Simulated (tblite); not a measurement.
# C5H11BFN: frequency calculation

The run: frequency calculation of C5H11BFN, SMILES NB(F)C1CCCC1. Method and program: GFN2-xTB harmonic vibrations, gas phase (tblite 0.8.0).

It belongs to a series of runs on one base structure; here: H on B replaced by cPent.

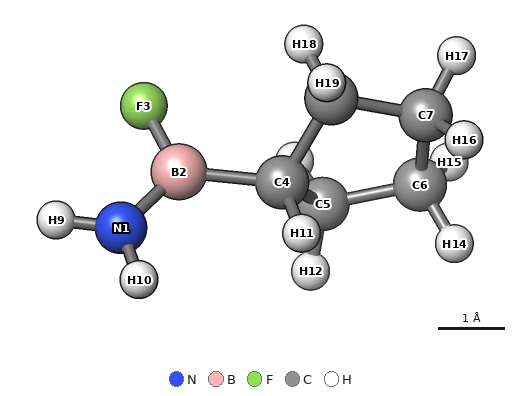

The input geometry (ball-and-stick view, seen at a tilt; atoms are numbered from 1 in the order of the input).

### Input
```
{"job": {"kind": "ir", "xc": "GFN2-xTB", "basis": "xTB"}, "charge": 0, "multiplicity": 1}
N      2.968774     0.563837    -0.598946
B      1.934513    -0.040277     0.099107
F      2.288238    -0.944030     1.026051
C      0.392311     0.261828    -0.151391
C     -0.377347    -0.940397    -0.722923
C     -1.852949    -0.592574    -0.496725
C     -1.876917     0.359424     0.713156
C     -0.411636     0.545862     1.126231
H      3.934719     0.341135    -0.427346
H      2.836534     1.250592    -1.318428
H      0.258508     1.106080    -0.836105
H     -0.149307    -1.116335    -1.773729
H     -0.109474    -1.835693    -0.160385
H     -2.257693    -0.093422    -1.377936
H     -2.448447    -1.487610    -0.320436
H     -2.313523     1.318092     0.430909
H     -2.469831    -0.043885     1.533362
H     -0.138690    -0.184749     1.888555
H     -0.217587     1.541372     1.524322
```

The first line tells a small driver script what to run in tblite; the rest is the geometry in Å.

Run on 1 CPU thread, shared host.

Run as:
```bash
OMP_NUM_THREADS=1 python <driver script> task.json out
```

### Output
```
mode    cm-1     km/mol
  1      19.0      3.79
  2      42.6      0.56
  3     108.1      2.68
  4     136.7      0.17
  5     239.2      2.25
  6     294.0      1.10
  7     493.7     12.43
  8     504.2      3.21
  9     533.1     32.15
 10     544.3      7.79
 11     586.5    222.45
 12     623.7     11.42
 13     773.8     12.53
 14     827.8      5.65
 15     836.5     14.82
 16     841.7      1.56
 17     950.0      6.68
 18     965.3      3.56
 19     998.5      1.25
 20    1009.4      0.76
 21    1013.9      0.87
 22    1108.2      2.54
 23    1119.5      2.01
 24    1156.6      7.96
 25    1187.6      0.72
 26    1205.7     13.35
 27    1219.1      1.04
 28    1228.3    252.43
 29    1256.9     35.23
 30    1268.7      0.61
 31    1306.7      6.79
 32    1313.9      0.25
 33    1324.9      5.34
 34    1327.1     15.68
 35    1382.1    204.68
 36    1482.3      0.10
 37    1493.9      0.04
 38    1495.4      0.06
 39    1514.3      0.19
 40    1523.2    199.47
 41    2930.9     49.80
 42    2970.2      0.34
 43    2981.6      0.98
 44    2988.0     13.39
 45    2996.9      3.81
 46    3000.1    105.61
 47    3001.6    102.58
 48    3005.4    118.80
 49    3010.2     56.62
 50    3501.7      4.02
 51    3559.1      2.97
```

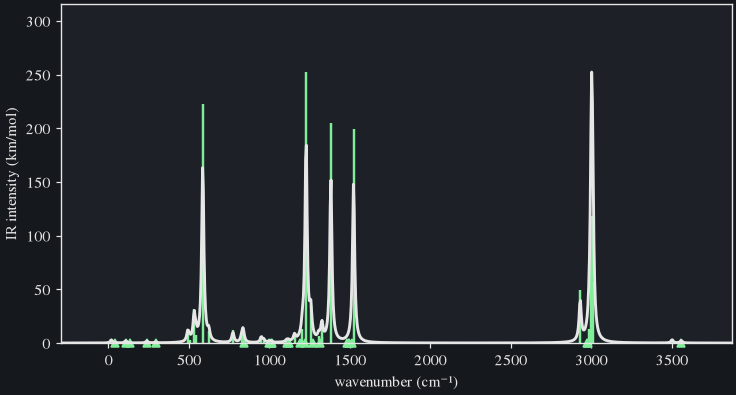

Harmonic infrared spectrum, unscaled: sticks (degenerate modes added up, dark ones marked on the axis) with a Lorentzian envelope of 16 cm⁻¹ full width, scaled to the tallest stick. 51 modes from 19 to 3559 cm⁻¹, none imaginary. The strongest line is at 1228 cm⁻¹ (252 km/mol).

### Results in brief

- outcome: converged
- total energy: −688.2204 eV
- zero-point energy: 101.7880 kcal/mol
- wall time: 0.96 s
- peak memory: 0.18 GiB

Hardware used: one thread of Arm Neoverse N1. The machine was shared with other jobs.
